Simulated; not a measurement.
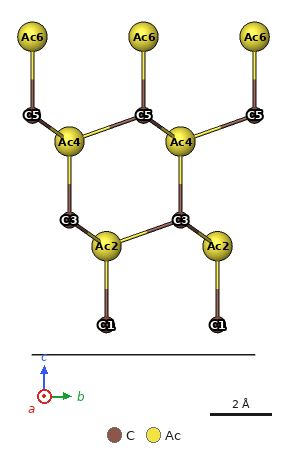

A slab of composition AcC (cut from the F-43m phase), before the relaxation. A ball-and-stick model of the 1 × 2 repeat of the cell, outlined in the plane, without the vacuum, seen along the a axis.

The slab is the (1 1 1) face of AcC.

These are results of DFT PBE, scalar-relativistic, plane waves, PAW, not measurements.

Input file:
```yaml
crystal:
  lattice:
    - [4.2552739108, 0.0, 0.0]
    - [-2.1276369554, 3.6851753068, 0.0]
    - [0.0, 0.0, 24.5546456474]
  atoms:
    - { symbol: C, position: [0.3333333333, 0.6666666667, 0.3054411824] }
    - { symbol: Ac, position: [0.3333333333, 0.6666666667, 0.4115641738] }
    - { symbol: C, position: [0.6666666667, 0.3333333333, 0.4469385043] }
    - { symbol: Ac, position: [0.6666666667, 0.3333333333, 0.5530614957] }
    - { symbol: C, position: [0.0, 0.0, 0.5884358262] }
    - { symbol: Ac, position: [0.0, 0.0, 0.6945588176] }
basis:
  ecutwfc: 600
  ecutrho_ratio: 5
kpoints:
  mp_grid: { grid: [9, 9, 1] }
hamiltonian:
  xc: pbe
scf:
  occupations: { method: gaussian, width: 0.1 }
output:
  forces: true
  eigenvalues: true
  write_density: true
  write_potential: true
  elf: true
  volumetric_format: npy
relax:
  adjacent_minimum: "off"
  f_tol: 0.02
  max_steps: 60
efield:
  axis: 3
  dipole_correction: true
  ramp_width: 0.04
```

Run as
```bash
dft run input.yaml --threads 2 --pin off --max-ram 4096MiB --backend cpu --events-out ev --progress --plain --runs-dir out
```

Q: What does the optimiser find from here?

A: After 5 accepted moves (6 points after the start) the energy has fallen by 0.427 eV per cell of the calculation. Largest force component: 1.7 eV/Å at the start, 0.01 eV/Å at the end. 1 step only repeated the SCF at the same geometry. The atom that moves furthest relative to the structure's centre is Ac6 (0.19 Å along the normal (−c)). Largest moves by element: Ac 0.19 Å, C 0.16 Å. The cell stays as it was. Some distances before and after: C5–Ac6 2.606 → 2.307 Å, C1–Ac2 2.606 → 2.345 Å, C3–Ac4 2.606 → 2.667 Å, Ac2–C3 2.606 → 2.633 Å. The run took 3.4 min on 2 threads of Arm Neoverse V1, with other jobs on the host, peak memory 1.4 GiB.

Step by step:

| step | E − E(0), meV/atom | largest force component, eV/Å | note |
| --- | --- | --- | --- |
| 0 | 0.00 | 1.6757 |  |
| 1 | -62.06 | 0.8413 |  |
| 2 | -67.15 | 0.5314 |  |
| 3 | -70.56 | 0.1805 |  |
| 4 | -71.00 | 0.0764 |  |
| 5 | -71.11 | 0.0102 |  |
| 6 | -71.11 | 0.0102 | same geometry, SCF repeated |

Final geometry:

```
CELL_PARAMETERS angstrom
4.25527 0.00000 0.00000
-2.12764 3.68518 0.00000
0.00000 0.00000 24.55465
ATOMIC_POSITIONS crystal
C 0.33333 0.66667 0.31197
Ac 0.33333 0.66667 0.40747
C 0.66667 0.33333 0.44604
Ac 0.66667 0.33333 0.55465
C 0.00000 0.00000 0.59295
Ac 0.00000 0.00000 0.68692
```

After the run, drawn alike:

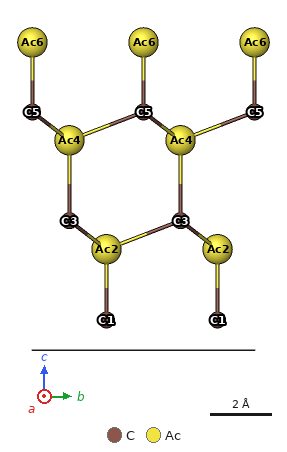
